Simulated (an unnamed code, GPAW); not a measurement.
# Polarising 1T-CaI2 bilayer, AB with a field along the normal

The dipole of the cell at several fields, atoms fixed. What does the strongest field give, and what length does the slope stand for?

**Method.** GPAW 26.7.0, plane waves (400 eV), PAW setups, PBE, 9×9 mesh, a dipole layer in the vacuum; geometry relaxed without an applied field with the unnamed code. The cell's area is 17.06 Å², and e/ε0 = 180.95 V Å.

The runs, one held back:

```
field (V/Å)  dipole (e Å)
       −0.2       −0.1931
       −0.1       −0.0965
      −0.05       −0.0483
       0.05        0.0483
        0.1        0.0965
        0.2        0.1931
        0.3             ?
```

Q: What is the dipole at 0.3 V/Å?

A: A line through the 6 points has the slope α = 0.965 e Å per V/Å and the intercept p₀ = 0.0000 e Å (r.m.s. residual 3.1e−05). At 0.3 V/Å it gives p = 0.0000 + 0.965 × 0.3 = 0.2896 e Å; the run gives 0.2898 e Å, so the response stays linear to 0.0 % of the induced part. Dividing by ε0 and the area: α/(ε0 A) = 0.965 × 180.95 / 17.06 = 10.24 Å, against 10.56 Å between the outer nuclei. For a gapped layer this length is t(1 − 1/ε), so it fixes ε only once a thickness t is chosen.

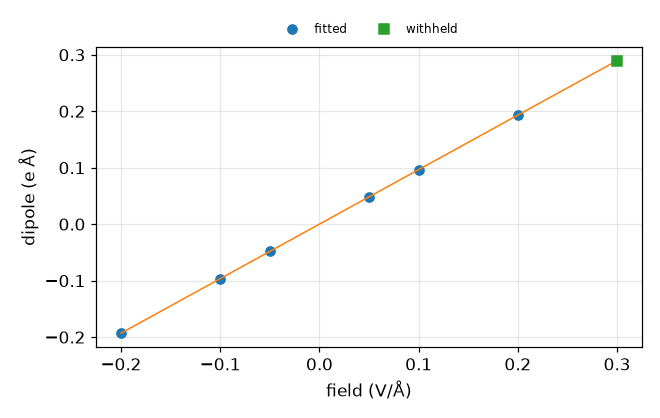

The line and the withheld run.

**Limits.** This is the electronic response alone; ions that move would add to it in polar layers. No run was spin-polarised, so magnetic states weren't tested. Spin-orbit coupling is left out, which matters for the heavier atoms here.

Wall times in the study that this comes from, which may hold more runs than are used here (CaI2, 6 atoms), on shared hosts:

| program | run | level | k-mesh | cutoff | hardware | runs | wall time |
| --- | --- | --- | --- | --- | --- | --- | --- |
| unnamed code | cell relaxation | PBE+D3(BJ) | 9×9×1 | 420 eV | 4 threads of Intel Xeon Platinum 8488C (Sapphire Rapids) | 1 | 33 s |

[Logs are printed without paths, hosts, clocks, repeated set-up lines and the standing remarks that a program may print on its own settings, such as how far it seeks lower states.]
